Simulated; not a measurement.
Ligand exchange: C2H5FZn + C2H9NSi → C2H7NZn + C2H7FSi

Gas-phase species: C2H5FZn `C[CH2][Zn][F]`, singlet; C2H9NSi `CC[SiH2]N`, singlet; C2H7NZn `C[CH2][Zn][NH2]`, singlet; C2H7FSi `CC[SiH2]F`, singlet. The partners trade F for NH2: Zn–F and Si–NH2 bonds give way to Zn–NH2 and Si–F.

Shapes, held fixed at every level: PBE0-D4/def2-TZVP. Flexible molecules stand in one conformer, not always the lowest. Programs: an electronic-structure code. The zero-point and thermal change to 298 K, harmonic and unscaled (PBE0-D4/def2-TZVP), is -1.1 kJ/mol.

```
              level                    kind  ΔH(298 K) (kJ/mol) core time (sum over the molecules)
        HF/def2-SVP            Hartree–Fock                -2.9                                  –
      HF/def2-TZVPP            Hartree–Fock               -15.5                                  –
   SPW92/def2-TZVPP                     LDA               -21.4                               18 s
  PBE-D4/def2-TZVPP                     GGA               -15.3                               34 s
B3LYP-D4/def2-TZVPP           global hybrid               -16.9                               64 s
 PBE0-D4/def2-TZVPP           global hybrid               -16.1                               40 s
 wB97M-V/def2-TZVPP  range-separated hybrid               -19.1                            2.5 min
 wB97X-V/def2-TZVPP  range-separated hybrid               -17.2                            1.7 min
```

wB97X-V/def2-TZVPP gives ΔH(298 K) = -17.2 kJ/mol; the levels span -21.4 to -2.9. The median of the levels is -16.5. No measured value is set beside it here. Relativity is left out for Zn. Core time is wall time times threads, on shared x86 and Arm servers, and rough.

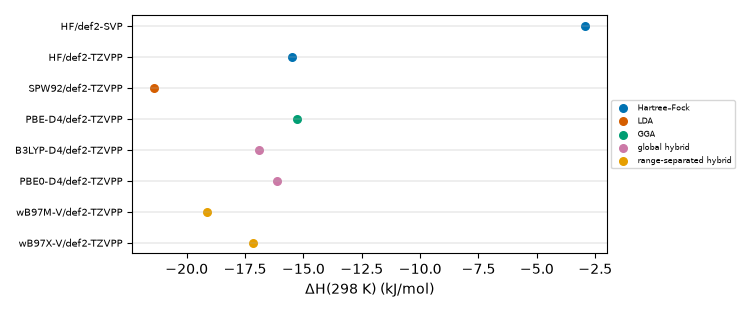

The values of the table, level by level.

Run times: 36 timed runs behind this (inputs of 9 to 13 atoms) took 1.1 s to 3.3 min of wall time each (median 5.4 s), on 2 to 4 threads of AMD EPYC 7R13 or Arm Neoverse V1 (where recorded), plus one NVIDIA H100 GPU for 2 of the runs. For example: PBE-D4/def2-TZVPP single point (4 runs), 2.2 to 2.9 s each on 2 to 4 threads; PBE0-D4/def2-TZVP vibrational analysis (4 runs), 99 s to 2.7 min each on 2 to 4 threads, plus one NVIDIA H100 GPU for one of the runs. This isn't a like-for-like benchmark. Some hosts and some GPUs were shared, and the program was a development build.
